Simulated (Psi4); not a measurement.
# CH3NSi (Si(CN)H3) at UB97-1/6-311+G(d,p) (density fitting)

What is the vertical singlet–triplet gap of CH3NSi (Si(CN)H3) at UB97-1/6-311+G** (density fitting)? 

The calculation is run with Psi4 1.11.

5 further runs of the same task are left out: 1 that didn't finish, 4 set aside as unsound or not needed.

### 1 The molecule

The species is CH3NSi (6 atoms), meant as a singlet with charge 0. SMILES: `[H][Si]([H])([H])C#N`. Geometry: relaxed at GFN2-xTB.

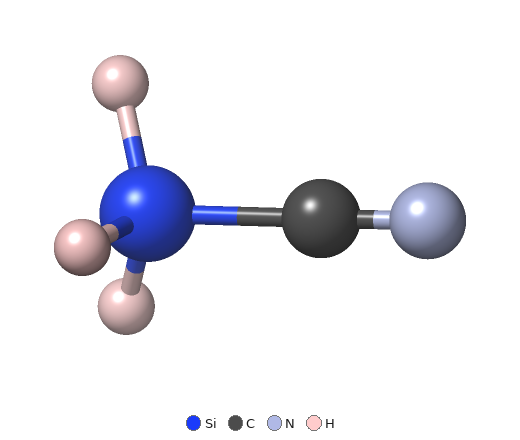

The structure, seen from a chosen angle (silicon blue, carbon dark grey, nitrogen light blue, hydrogen pink).

### 2 The charge distribution at UB97-1/6-311+G(d,p) (density fitting)

The input, ch3nsi.xyz:

```xyz
6
CH3NSi
Si    -0.005910     0.005310    -0.607820
C      0.007280    -0.009780     1.257730
N      0.023780    -0.021100     2.402800
H      1.395010     0.016460    -1.024950
H     -0.715770     1.218710    -1.003950
H     -0.704390    -1.209600    -1.023800
```

The input, job.py:

```python
import psi4

psi4.set_memory('1600 MB')
psi4.set_num_threads(1)
psi4.core.set_output_file('ch3nsi.out', False)

with open('ch3nsi.xyz') as f:
    atoms = ''.join(f.readlines()[2:])
molecule = psi4.geometry('0 1\n' + atoms + 'no_reorient\nno_com')

options = {'reference': 'uks'}
psi4.set_options(options)

energy_value, wavefunction = psi4.energy("b97-1/6-311+G**", return_wfn=True)
psi4.oeprop(wavefunction, "NO_OCCUPATIONS", "MAYER_INDICES")
print(f'total energy {energy_value:.8f} hartree = {energy_value * 27.211386:.5f} eV')
```

Started as:

```bash
$ python job.py
```

ch3nsi.out:

```text
[...]
  Running in c1 symmetry.
[...]
  Nuclear repulsion =   82.887837989854148
[...]
  Multiplicity = 1
[...]
  Nalpha       = 15
  Nbeta        = 15
[...]
    Number of basis functions: 92
[...]
   @DF-UKS iter   1:  -383.94567486429588   -5.51105e-01   6.61923e-03 ADIIS/DIIS
[...]
   @DF-UKS iter   8:  -384.10908803527917   -2.99040e-08   3.37261e-07 DIIS
[...]
   @S^2 Observed:               -2.842170943E-14
[...]
    Orbital Energies [Eh]
    ---------------------
    Alpha Occupied:
       1A    -66.159612     2A    -14.340158     3A    -10.212885
       4A     -5.332581     5A     -3.680076     6A     -3.677533
       7A     -3.677528     8A     -0.926191     9A     -0.620801
      10A     -0.466983    11A     -0.403370    12A     -0.403295
      13A     -0.371157    14A     -0.352173    15A     -0.352139
    Alpha Virtual:
      16A     -0.018602    17A     -0.018560    18A     -0.008256
      19A     -0.001351    20A      0.038350    21A      0.038367
      22A      0.057716    23A      0.071998    24A      0.072135
      25A      0.100084    26A      0.100097    27A      0.101600
[...]
  @DF-UKS Final Energy:  -384.10908803527917
   => Energetics <=
    Nuclear Repulsion Energy =             82.8878379898541482
    One-Electron Energy =                -692.4771572457343609
    Two-Electron Energy =                 252.7846132594283119
    DFT Exchange-Correlation Energy =     -27.3043820388271925
    Empirical Dispersion Energy =           0.0000000000000000
    VV10 Nonlocal Energy =                  0.0000000000000000
    Total Energy =                       -384.1090880352791714
[...]
 Multipole Moments:
 ------------------------------------------------------------------------------------
     Multipole            Electronic (a.u.)      Nuclear  (a.u.)        Total (a.u.)
 ------------------------------------------------------------------------------------
 L = 1.  Multiply by 2.5417464519 to convert [e a0] to [Debye]
 Dipole X            :         -0.2082224            0.1932245           -0.0149979
 Dipole Y            :          0.2142603           -0.2011991            0.0130612
 Dipole Z            :        -25.6797218           24.1956754           -1.4840464
 Magnitude           :                                                    1.4841797
[...]
```

On the terminal:

```text
total energy -384.10908804 hartree = -10452.14066 eV
```

Run time: 4.5 s. Hardware: 1 thread of Intel Xeon 6975P-C (Granite Rapids), shared host; peak memory 0.52 GiB.

### 3 The triplet, same level

The input, job.dat:

```
memory 1600 mb

molecule geom {
  0 3
  Si    -0.005910     0.005310    -0.607820
  C      0.007280    -0.009780     1.257730
  N      0.023780    -0.021100     2.402800
  H      1.395010     0.016460    -1.024950
  H     -0.715770     1.218710    -1.003950
  H     -0.704390    -1.209600    -1.023800
  no_reorient
  no_com
}

set reference uks

e, wfn = energy("b97-1/6-311+G**", return_wfn=True)
oeprop(wfn, "NO_OCCUPATIONS", "MAYER_INDICES")
```

Started as:

```bash
$ psi4 -i job.dat -o job.out -n 1
```

job.out:

```text
[...]
  Running in c1 symmetry.
[...]
  Nuclear repulsion =   82.887837989854148
[...]
  Multiplicity = 3
[...]
  Nalpha       = 16
  Nbeta        = 14
[...]
    Number of basis functions: 92
[...]
   @DF-UKS iter   1:  -383.36021232715564    3.43576e-02   9.39721e-03 ADIIS/DIIS
[...]
   @DF-UKS iter  13:  -383.87409316275250   -1.12691e-07   6.77773e-07 DIIS
[...]
   @S^2 Observed:                2.005506099E+00
[...]
    Orbital Energies [Eh]
    ---------------------
    Alpha Occupied:
       1A    -66.149845     2A    -14.367722     3A    -10.243622
       4A     -5.321152     5A     -3.668606     6A     -3.666474
       7A     -3.666175     8A     -1.001524     9A     -0.622125
      10A     -0.480797    11A     -0.460979    12A     -0.415507
      13A     -0.403774    14A     -0.385113    15A     -0.373598
      16A     -0.128860
    Alpha Virtual:
      17A     -0.032460    18A     -0.005973    19A     -0.000744
      20A      0.035044    21A      0.038104    22A      0.051450
      23A      0.062032    24A      0.071207    25A      0.084545
[...]
  @DF-UKS Final Energy:  -383.87409316275250
   => Energetics <=
    Nuclear Repulsion Energy =             82.8878379898541482
    One-Electron Energy =                -692.0247497232955993
    Two-Electron Energy =                 252.5886787005088934
    DFT Exchange-Correlation Energy =     -27.3258601298199082
    Empirical Dispersion Energy =           0.0000000000000000
    VV10 Nonlocal Energy =                  0.0000000000000000
    Total Energy =                       -383.8740931627524446
[...]
 Multipole Moments:
 ------------------------------------------------------------------------------------
     Multipole            Electronic (a.u.)      Nuclear  (a.u.)        Total (a.u.)
 ------------------------------------------------------------------------------------
 L = 1.  Multiply by 2.5417464519 to convert [e a0] to [Debye]
 Dipole X            :         -0.2168617            0.1932245           -0.0236372
 Dipole Y            :          0.2098906           -0.2011991            0.0086914
 Dipole Z            :        -25.2608712           24.1956754           -1.0651958
 Magnitude           :                                                    1.0654935
[...]
```

It took 6.3 s on 1 thread of Intel Xeon 6975P-C (Granite Rapids), shared host; peak memory 0.52 GiB.

### 4 What came out

Level: UB97-1/6-311+G** (density fitting).

| quantity | value |
| --- | --- |
| singlet: total energy | -384.10909 Eh |
| singlet: dipole moment | 3.77 D |
| singlet: HOMO energy | -9.58 eV |
| singlet: LUMO energy | -0.51 eV |
| singlet: HOMO–LUMO gap | 9.08 eV |
| triplet: total energy | -383.87409 Eh |
| triplet: dipole moment | 2.71 D |
| triplet: HOMO energy (highest over α and β) | -3.51 eV |
| triplet: ⟨S²⟩ | 2.006 |
| vertical energy of the triplet above the singlet | 6.395 eV |

**Reading.** At this shape the triplet lies 6.39 eV (617 kJ/mol) above the singlet.
